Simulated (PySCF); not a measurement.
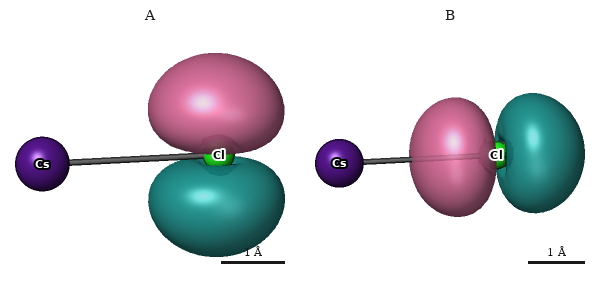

*CsCl. Two frontier orbitals, each drawn at the value that holds 80 % of its norm (teal and pink are the two phases), in no order; of a degenerate pair one member is drawn.*

Core potentials replace the inner electrons of Cs.

Method: PBE0/def2-TZVPP, non-relativistic Hamiltonian with scalar-relativistic core potentials where named, at a bond length of 2.922 Å in PySCF 2.14.0.

Name the orbitals and rank them from lowest to highest energy.

Orbital B: σ, occupied, −6.06 eV; mainly on Cl (95 %).
Orbital A: π, occupied, −5.98 eV; mainly on Cl (95 %).
